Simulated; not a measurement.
# Simulated STM of Cr monolayer on Al(100), started ferromagnetic, part 3 of 3

What would an STM show on Cr monolayer on Al(100), started ferromagnetic at several biases?

Plane-wave DFT, PBE, built-in PAW (the session's first sound run).

So far, work function, upper face (eV): step 2 (relaxing the slab) 3.92.

In doubt: warnings of the run leave room for a lower electronic state, so energies may not be the lowest and differences between runs may mislead.

## Step 3: Images and spectra (continued)

Level of this step: plane-wave DFT, PBE, built-in PAW; Tersoff-Hamann images.

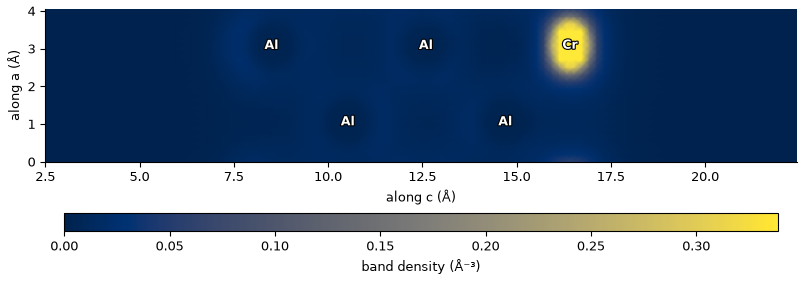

Band density in the ca plane at fractional y = 0.000, with atoms of Al and Cr within 0.2 Å of it. The map starts off the cell's origin, so that atoms lie inside it. The far vacuum is left out of the map.

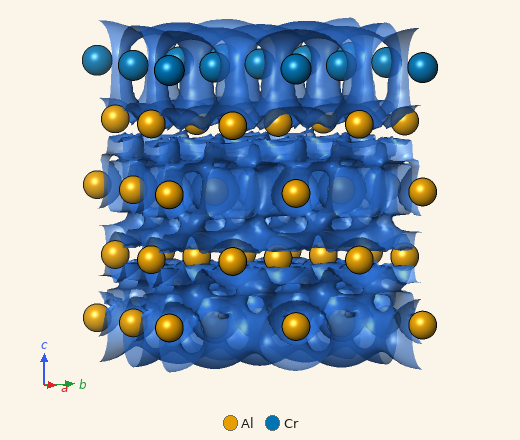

Surface of band density = 0.013 Å⁻³, which holds about 70 % of the integral of its size. 2×2×1 cells are drawn.

By hand: a state at energy E under a flat barrier decays with κ = 0.512 √(barrier in eV) Å⁻¹. For the window at +0.1 V the mean barrier is 3.91 − (+0.05) = 3.86 eV, so κ = 1.01 Å⁻¹ for states at the zone centre; the fit gives 1.04 Å⁻¹. It is larger, as for states with momentum along the surface, which decay faster.

Over the biases and setpoints the corrugation runs from 0.0038 to 0.087 Å.

## Step 4: A changed input

A run with a changed input: it repeats the earlier run that gave the images with kpoints.mp_grid.grid from [16, 16, 1] to [4, 4, 1]; its output block differs too.

input.yaml

```yaml
crystal:
  lattice:
    - [4.05, 0.0, 0.0]
    - [0.0, 4.05, 0.0]
    - [0.0, 0.0, 25.1]
  atoms:
    - { symbol: Al, position: [0.0, 0.0, 0.3386454183] }
    - { symbol: Al, position: [0.5, 0.5, 0.3386454183] }
    - { symbol: Al, position: [0.0, 0.5, 0.4193227092] }
    - { symbol: Al, position: [0.5, 0.0, 0.4193227092] }
    - { symbol: Al, position: [0.0, 0.0, 0.5018678863] }
    - { symbol: Al, position: [0.5, 0.5, 0.5018678863] }
    - { symbol: Al, position: [0.0, 0.5, 0.5857313565] }
    - { symbol: Al, position: [0.5, 0.0, 0.5857313565] }
    - { symbol: Cr, position: [0.0, 0.0, 0.6544048848], spin: 3.0 }
    - { symbol: Cr, position: [0.5, 0.5, 0.6544048848], spin: 3.0 }
magnetization:
  spin_polarized: true
kpoints:
  mp_grid: { grid: [4, 4, 1] }
hamiltonian:
  xc: pbe
scf:
  occupations: { method: fermi_dirac, width: 0.05 }
  convergence: { dr2_threshold: 1.0e-09 }
  n_extra_bands: 22
efield:
  axis: 3
  dipole_correction: true
  ramp_position: 0.97
  ramp_width: 0.06
output:
  band_densities: [{ e_range: [-0.5, 0] }, { e_range: [0, 0.5] }]
  write_potential: true
  write_density: true
  volumetric_format: npy
```

On the command line:

```console
$ dft run input.yaml --threads 2 --pin off --max-ram 3072MiB --backend cpu --events-out ev --progress --plain --runs-dir out
```

Numbers of over 12 decimals in the logs are rounded to 6 here.

The log of the run:

```text
[...]
Crystal: 10 atoms, lattice volume = 411.703 Å³
Basis set: ecut = 420 eV, 8099 PW (Γ)
Bands: 48, of which v1, the nominal top of the filled ones, is band 26 counted from 1 (25 counted from 0)
Symmetry: 16 space group operations
k-points: 6 of 16
[...]
Starting moments: Σ|m| = 6 μB on 2 of 10 sites
[...]
SCF iter   1: F=—  HF=-11054.230882 eV  |F-HF|=—  |Δ(HF+E_count)|=         —  Δρ=3.90e-2 (↑3.90e-2 ↓1.80e-2)  dr2=3.98e1  dr2_m=6.92e-1  M=4.530 μB ∫|m|=4.857 μB  β_m=1.00  ethr=3.10e-3  p=0.000 e·Å  D=4.72e-7 V/Å  ΔV_dip=-0.00 eV  dr2_dipole=2.21e0  V_vac-E_F(+/−)=6.55/6.55 eV  ⟨swp⟩=9.1  Hψ=3170  notcnv=0  defer=34
[...]
SCF iter  13: F=-11051.098707 eV  HF=-11051.098707 eV  |F-HF|=8.19e-11  |Δ(HF+E_count)|=   5.05e-9  Δρ=2.34e-7 (↑2.34e-7 ↓1.71e-7)  dr2=5.86e-10  dr2_m=9.43e-11  M=7.703 μB ∫|m|=8.172 μB  ethr=1.92e-12  p=0.052 e·Å  D=2.31e-2 V/Å  ΔV_dip=-0.58 eV  dr2_dipole=1.75e-11  V_vac-E_F(+/−)=3.84/4.42 eV  ⟨swp⟩=23.6  Hψ=3984  notcnv=0
SCF 1 converged in 13 iterations: F = -11051.098707 eV  dr2 = 5.86e-10
[...]
SCF converged after 13 iterations
Magnetization: 7.7033 μB (29.8517 up, 22.1483 down)
Absolute magnetization: 8.1753 μB (∫|ρ↑−ρ↓|, with the PAW one-centre terms)
[...]
Per-site moments (μB) at R_I (Å): [(0.025040, 1.181310), (0.025040, 1.181310), (0.033355, 1.181310), (0.033355, 1.181310), (0.023615, 1.181310), (0.023615, 1.181310), (-0.062078, 1.096954), (-0.062078, 1.096954), (3.309225, 1.096954), (3.309225, 1.096954)]
Free energy (F): -11051.098707 eV
[...]
Internal energy: -11051.048947 eV  (E = F + TS)
E sigma→0 (E₀):  -11051.073827 eV
Entropy (-TS):   -0.049759 eV (-4.976 meV/atom)
Fermi energy:    1.121101 eV
Dipole field:    D = 0.023065 V/Å  (p = 0.052479 e·Å, saw-weighted, corrected)
Work function:   Φ+ = 3.8446 eV   Φ− = 4.4236 eV
[...]
--- Band table (eV; the first three rows and the last of 12) ---
  k-point 0 ↑: bands = [... 22 lower, 0.3609, 0.3922, 0.4408, 0.4408, 0.5042, 0.5042, 1.1706, 1.6679, ... 18 higher]
  k-point 1 ↑: bands = [... 22 lower, -0.1930, 0.2589, 0.3324, 0.7091, 0.8548, 0.9224, 1.0888, 1.3490, ... 18 higher]
  k-point 2 ↑: bands = [... 22 lower, -0.0298, -0.0298, 0.2830, 0.2830, 0.7536, 0.7536, 1.0689, 1.0689, ... 18 higher]
  k-point 5 ↓: bands = [... 22 lower, 0.2559, 0.2559, 1.7091, 1.7091, 1.9789, 1.9789, 2.9931, 2.9931, ... 18 higher]
--- Band densities, each state counted as filled ---
  window                                       electrons  max residual (eV)  cut levels
  e_range: [-0.5, 0]                 2.125000 + 1.750000             4.5e-6           0
  e_range: [0, 0.5]                  1.312500 + 2.000000             2.0e-5           0
```

Run time: 44 s. Hardware: 2 threads of Arm Neoverse N1, shared host; peak memory 0.72 GiB.

```tsv
quantity	this run	earlier run	difference
work function, upper face (eV)	3.845	3.915	-0.070
work function, lower face (eV)	4.424	4.353	0.071
dipole along the normal (e·Å)	0.05248	0.03972	0.013
total moment (μB)	7.703	7.633	0.071
decay constant at -0.5 V (Å⁻¹)	1.071	1.015	0.056
corrugation at -0.5 V, setpoint from 3 Å (Å)	0.009968	0.03450	-0.025
corrugation at -0.5 V, setpoint from 3 Å, polarised tip (Å)	0.07778	0.07420	0.0036
decay constant at +0.5 V (Å⁻¹)	0.9715	1.024	-0.052
corrugation at +0.5 V, setpoint from 3 Å (Å)	0.1026	0.05270	0.050
```

What moves beyond 0.01 in its unit (for the dipole 0.5 % and 5e-5 e·Å, for corrugations under 0.1 Å a tenth of their size): dipole along the normal (+0.0128 e·Å), corrugation at +0.5 V, setpoint from 3 Å (+0.0499 Å), corrugation at -0.5 V, setpoint from 3 Å (-0.0245 Å), work function, lower face (+0.0708 eV) and work function, upper face (-0.0699 eV), among others.

The change shows in the results, which are not taken further.

## Step 5: Varying the input

An input spoilt on purpose, to show how the run answers: it repeats the earlier run that gave the images with scf.occupations from method: fermi_dirac, width: 0.05 to method: fermi_dirac, width: 5.0, and scf.max_iter set to 60; its output block differs too.

input.yaml: that of step 4 with these lines changed.

```diff
@@ -19,3 +19,3 @@
 kpoints:
-  mp_grid: { grid: [4, 4, 1] }
+  mp_grid: { grid: [16, 16, 1] }
 hamiltonian:
@@ -23,5 +23,6 @@
 scf:
-  occupations: { method: fermi_dirac, width: 0.05 }
+  occupations: { method: fermi_dirac, width: 5.0 }
   convergence: { dr2_threshold: 1.0e-09 }
   n_extra_bands: 22
+  max_iter: 60
 efield:
```

The log of the run:

```text
scf.n_extra_bands = 22 over 26 filled bands (N_el = 52.0): the run solves 48 bands
Engine: dft, aarch64-unknown-linux-gnu
Pseudopotentials: kind: paw
Pseudopotential: Al, paw, valence charge 3, recommended cutoff 420 eV (normal), Al.paw
Pseudopotential: Cr, paw, valence charge 14, recommended cutoff 420 eV (normal), Cr.paw
Functional definition: PBE
  parameter kappa = 0.804
  parameter beta = 0.066725
  exchange = pbe_x(kappa = kappa, mu = beta*pi^2/3)
  correlation = pbe_c(beta = beta)
Crystal: 10 atoms, lattice volume = 411.703 Å³
Basis set: ecut = 420 eV, 8099 PW (Γ)
Bands: 48, of which v1, the nominal top of the filled ones, is band 26 counted from 1 (25 counted from 0)
Symmetry: 16 space group operations
k-points: 45 of 256
Non-local potential: Al, projectors of the file, l = 0: 2, l = 1: 2, l = 2: 1
Non-local potential: Cr, projectors of the file, l = 0: 3, l = 1: 2, l = 2: 3, l = 3: 1
PAW form: soft (Blöchl's): semilocal exchange-correlation on the pseudo side does not see the compensation charge
PAW one-centre angular grid: Al, 110 points (default); XC on 64 Gauss nodes
PAW one-centre angular grid: Cr, 590 points (default); XC on 64 Gauss nodes
Initial density: superposition of atomic densities (neutral atoms: chi_scale 0, normalization atom)
Starting moments: Σ|m| = 6 μB on 2 of 10 sites
Initial wavefunctions: pseudopotential atomic-orbital guess
Functional: x = pbe(κ = 0.804, μ = 0.219515), c = pbe(β = 0.066725)
SCF iter   1: F=—  HF=-11228.915314 eV  |F-HF|=—  |Δ(HF+E_count)|=         —  Δρ=6.82e-2 (↑6.82e-2 ↓3.31e-2)  dr2=1.93e1  dr2_m=9.46e0  M=0.473 μB ∫|m|=0.825 μB  β_m=0.33  ethr=3.10e-3  p=0.000 e·Å  D=4.72e-7 V/Å  ΔV_dip=-0.00 eV  dr2_dipole=4.55e0  V_vac-E_F(+/−)=7.29/7.29 eV  ⟨swp⟩=8.9  Hψ=23056  notcnv=0
Mixer restart at iter 1: flushing history
efield: sawtooth ramp at fractional position 0.9700 (set: `efield.ramp_position`, or a place that a band, a saddle search or an elastic batch's reference lends), width 0.0600; the density the first Hamiltonian is built on has a dipole p = 0.000 e·Å; the dipole correction subtracts the counter field D = 4.72e-7 V/Å, which shifts the + side's vacuum level by -0.00 eV against the − side's; the planar-averaged density in the ramp window peaks in size at 5.3e-6 e/Å³
preconditioner: auto → LDOS  [metal: Δε(μ)=0.008 eV  Ē_g=7.188 eV  σ=5.000 eV  W_gap=0.00  n_scr=50 (ndim 8)  ℏωp=11.0 eV  f_vac=0.494  D(μ)=3.41/eV (n_scr^D=8)]
spin=Collinear: LDOS preconditioning applied to the charge; magnetization (m = ρ↑ − ρ↓) channel mixes plain (no charge-response kernel on spin).
SCF iter   2: F=—  HF=-11227.858285 eV  |F-HF|=—  |Δ(HF+E_count)|=    1.06e0  Δρ=4.44e-2 (↑4.44e-2 ↓2.89e-2)  dr2=5.95e0  dr2_m=5.00e0  M=0.308 μB ∫|m|=0.529 μB  β_m=0.64  ethr=3.10e-3  p=0.006 e·Å  D=2.49e-3 V/Å  ΔV_dip=-0.06 eV  dr2_dipole=1.41e0  V_vac-E_F(+/−)=7.89/7.96 eV  ⟨swp⟩=3.4  Hψ=10905  notcnv=0
[...]
SCF iter   6: F=—  HF=-11226.918601 eV  |F-HF|=—  |Δ(HF+E_count)|=   1.64e-3  Δρ=1.31e-4 (↑1.10e-4 ↓1.31e-4)  dr2=9.61e-5  dr2_m=5.08e-5  M=-0.000 μB ∫|m|=0.014 μB  β_m=0.63  ethr=1.06e-5  p=0.007 e·Å  D=3.22e-3 V/Å  ΔV_dip=-0.08 eV  dr2_dipole=2.73e-6  V_vac-E_F(+/−)=8.65/8.73 eV  ⟨swp⟩=3.6  Hψ=6528  notcnv=0
SCF iter   7: F=—  HF=-11226.924895 eV  |F-HF|=—  |Δ(HF+E_count)|=   6.29e-3  Δρ=5.07e-5 (↑5.07e-5 ↓3.88e-5)  dr2=6.71e-4  dr2_m=1.73e-6  M=-0.001 μB ∫|m|=0.002 μB  β_m=0.63  ethr=1.85e-7  p=0.010 e·Å  D=4.48e-3 V/Å  ΔV_dip=-0.11 eV  dr2_dipole=1.78e-5  V_vac-E_F(+/−)=8.60/8.72 eV  ⟨swp⟩=8.5  Hψ=12843  notcnv=1
SCF iter   8: F=—  HF=-11226.924823 eV  |F-HF|=—  |Δ(HF+E_count)|=   7.17e-5  Δρ=3.84e-5 (↑3.84e-5 ↓2.57e-5)  dr2=2.85e-4  dr2_m=1.05e-6  M=-0.001 μB ∫|m|=0.002 μB  β_m=0.81  ethr=1.85e-7  p=0.011 e·Å  D=4.92e-3 V/Å  ΔV_dip=-0.12 eV  dr2_dipole=3.95e-5  V_vac-E_F(+/−)=8.57/8.69 eV  ⟨swp⟩=3.0  Hψ=6557  notcnv=0
SCF iter   9: F=—  HF=-11226.924790 eV  |F-HF|=—  |Δ(HF+E_count)|=   3.30e-5  Δρ=1.92e-5 (↑1.92e-5 ↓1.39e-5)  dr2=6.94e-5  dr2_m=1.76e-7  M=0.000 μB ∫|m|=0.001 μB  β_m=0.71  ethr=1.85e-7  p=0.015 e·Å  D=6.63e-3 V/Å  ΔV_dip=-0.17 eV  dr2_dipole=5.18e-6  V_vac-E_F(+/−)=8.47/8.64 eV  ⟨swp⟩=5.6  Hψ=10088  notcnv=0
[...]
SCF iter  24: F=—  HF=-11226.926057 eV  |F-HF|=—  |Δ(HF+E_count)|=   6.07e-7  Δρ=6.83e-6 (↑3.21e-6 ↓6.83e-6)  dr2=1.11e-6  dr2_m=4.92e-8  M=0.000 μB ∫|m|=0.000 μB  β_m=0.70  ethr=2.03e-9  p=0.022 e·Å  D=9.69e-3 V/Å  ΔV_dip=-0.24 eV  dr2_dipole=2.49e-7  V_vac-E_F(+/−)=8.35/8.60 eV  ⟨swp⟩=3.3  Hψ=8768  notcnv=0
SCF iter  25: F=—  HF=-11226.926058 eV  |F-HF|=—  |Δ(HF+E_count)|=   2.81e-7  Δρ=1.12e-6 (↑8.83e-7 ↓1.12e-6)  dr2=3.69e-8  dr2_m=2.25e-9  M=-0.000 μB ∫|m|=0.000 μB  β_m=0.72  ethr=2.03e-9  p=0.022 e·Å  D=9.65e-3 V/Å  ΔV_dip=-0.24 eV  dr2_dipole=2.06e-8  V_vac-E_F(+/−)=8.35/8.60 eV  ⟨swp⟩=3.0  Hψ=7915  notcnv=0
SCF iter  26: F=—  HF=-11226.926058 eV  |F-HF|=—  |Δ(HF+E_count)|=   1.96e-8  Δρ=5.08e-7 (↑4.30e-7 ↓5.08e-7)  dr2=1.01e-8  dr2_m=3.29e-10  M=-0.000 μB ∫|m|=0.000 μB  β_m=0.77  ethr=7.09e-11  p=0.022 e·Å  D=9.66e-3 V/Å  ΔV_dip=-0.24 eV  dr2_dipole=1.93e-9  V_vac-E_F(+/−)=8.35/8.60 eV  ⟨swp⟩=5.2  Hψ=8820  notcnv=0
SCF iter  27: F=—  HF=-11226.926058 eV  |F-HF|=—  |Δ(HF+E_count)|=   3.24e-9  Δρ=1.35e-7 (↑1.35e-7 ↓1.13e-7)  dr2=1.39e-9  dr2_m=3.36e-11  M=-0.000 μB ∫|m|=0.000 μB  β_m=0.75  ethr=1.94e-11  p=0.022 e·Å  D=9.66e-3 V/Å  ΔV_dip=-0.24 eV  dr2_dipole=8.49e-10  V_vac-E_F(+/−)=8.35/8.60 eV  ⟨swp⟩=4.3  Hψ=8539  notcnv=1
SCF iter  28: F=-11226.926058 eV  HF=-11226.926058 eV  |F-HF|=5.57e-10  |Δ(HF+E_count)|=  4.04e-10  Δρ=9.75e-8 (↑8.81e-8 ↓9.75e-8)  dr2=4.83e-10  dr2_m=1.92e-12  M=-0.000 μB ∫|m|=0.000 μB  ethr=1.92e-12  p=0.022 e·Å  D=9.66e-3 V/Å  ΔV_dip=-0.24 eV  dr2_dipole=7.21e-11  V_vac-E_F(+/−)=8.35/8.60 eV  ⟨swp⟩=1.0  Hψ=13936  notcnv=0
WARN: efield: at this solve's end the planar-averaged density reaches 4.29e-5 e/Å³ inside the ramp window [0.9302, 0.0698] (bound 1e-5 e/Å³); by the running means of the window's planes the mean density over a ramp is at most 4.20e-5 e/Å³, which is held to the bound (the quickstart, § The vacuum guard, A window that rings); the window's nearer edge stands 6.75 Å from this solve's nearest atom along the axis. Its work [...]
SCF 1 converged in 28 iterations: F = -11226.926058 eV  dr2 = 4.83e-10
[...]
```

It took 10 min on 2 threads; peak memory 1.9 GiB.

The run was cut off at the time limit after its SCF loop had closed; no result of it is taken.

The fault put into the input: a smearing of electronvolts.

## Step 6: Outcome

| Quantity | Value |
| --- | --- |
| work function | 3.91 eV |
| filled states, sample bias -0.1 V, setpoint the mean density at 3 Å | corrugation 0.064 Å, highest over Cr |
| filled states, sample bias -0.1 V, setpoint the mean density at 4.5 Å | corrugation 0.011 Å, highest over Cr |
| filled states, sample bias -0.5 V, setpoint the mean density at 3 Å | corrugation 0.035 Å, highest over Cr |
| filled states, sample bias -0.5 V, setpoint the mean density at 4.5 Å | corrugation 0.0058 Å, too flat to name a site |
| filled states, sample bias -1 V, setpoint the mean density at 3 Å | corrugation 0.087 Å, highest over Cr |
| filled states, sample bias -1 V, setpoint the mean density at 4.5 Å | corrugation 0.018 Å, highest over Cr |
| empty states, sample bias +0.1 V, setpoint the mean density at 3 Å | corrugation 0.086 Å, highest over Cr |
| empty states, sample bias +0.1 V, setpoint the mean density at 4.5 Å | corrugation 0.020 Å, highest over Cr |
| empty states, sample bias +0.5 V, setpoint the mean density at 3 Å | corrugation 0.053 Å, highest over Cr |
| empty states, sample bias +0.5 V, setpoint the mean density at 4.5 Å | corrugation 0.013 Å, highest over Cr |
| empty states, sample bias +1 V, setpoint the mean density at 3 Å | corrugation 0.0038 Å, too flat to name a site |
| empty states, sample bias +1 V, setpoint the mean density at 4.5 Å | corrugation 0.0046 Å, too flat to name a site |

In words: The bright spots lie over Cr in the filled states and over Cr in the empty states, with corrugations from 0.0038 to 0.087 Å. Between 3 and 5 Å the density falls as exp(−2κz) with κ from 0.92 to 1.05 Å⁻¹, so the current drops by a factor of 6.3 to 8.2 per ångström. A spin-polarised tip changes the corrugation; over all biases run the largest change is from 0.053 to 0.11 Å. Windows of 0.1 eV or less hold few states of the mesh, so their images are sensitive to sampling. The Tersoff-Hamann model takes an s-wave tip and leaves out forces between tip and sample. The in-plane cell was held at the value typed in, not relaxed. The program found another magnetic order that lies lower in at least one run, so the order shown is not the ground state. The program flags that a lower electronic or magnetic state may exist in some of these runs, so differences between them are in doubt.

[Logs are printed without paths, hosts, clocks, repeated set-up lines and the standing remarks that a program may print on its own settings, such as how far it seeks lower states.]

[Hosts, paths, dates, database ids (printed as entryN), source tags and the programs' standing remarks are cut or masked in the printed files.]
